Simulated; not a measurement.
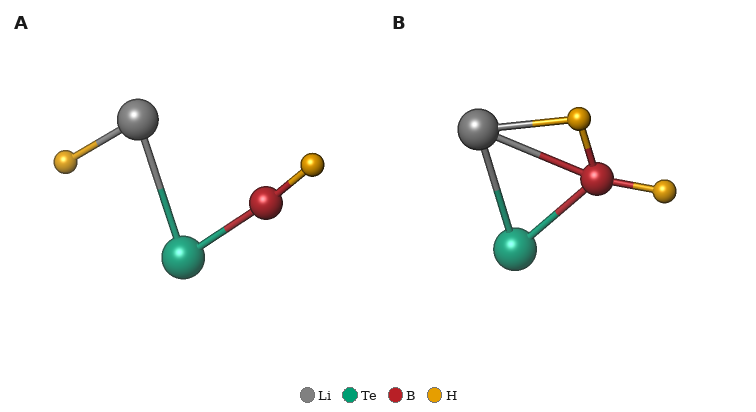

2 stationary structures of one formula. Geometries: PBE0-D4/def2-TZVP. Electronic energies: RHF-CCSD(T) (frozen core)/def2-TZVPP, without zero-point energy. No frequency run is at hand to confirm each as a minimum.

Rank them by energy, lowest first.

Answer. B is lowest (Cs); A lies 2.841 eV above it (Cs).

Give E(B) − E(A) in eV at these levels too: PBE0-D4/def2-TZVP; r2SCAN-D4/def2-TZVPP; ωB97M-V/def2-TZVPP; B3LYP-D4/def2-TZVPP; RHF-CCSD(T) (frozen core)/def2-TZVPP; PBE0-D4/def2-TZVPP; PBE-D4/def2-TZVPP.

```json
{"level": "PBE0-D4/def2-TZVP", "E(B) − E(A) (eV)": "−2.876"}
{"level": "r2SCAN-D4/def2-TZVPP", "E(B) − E(A) (eV)": "−2.794"}
{"level": "ωB97M-V/def2-TZVPP", "E(B) − E(A) (eV)": "−2.947"}
{"level": "B3LYP-D4/def2-TZVPP", "E(B) − E(A) (eV)": "−2.755"}
{"level": "RHF-CCSD(T) (frozen core)/def2-TZVPP", "E(B) − E(A) (eV)": "−2.841"}
{"level": "PBE0-D4/def2-TZVPP", "E(B) − E(A) (eV)": "−2.872"}
{"level": "PBE-D4/def2-TZVPP", "E(B) − E(A) (eV)": "−2.623"}
```

Cost: 14 timed runs behind this (inputs of 5 atoms) took 1.3 to 33 s of wall time each (median 2.4 s), on 2 threads of Arm Neoverse V1. Of these: PBE-D4/def2-TZVPP (2 runs), 1.3 s each; PBE0-D4/def2-TZVP relaxation, 33 s. Each time covers all that its run computed. The hosts were shared with other jobs. The program was a development build.
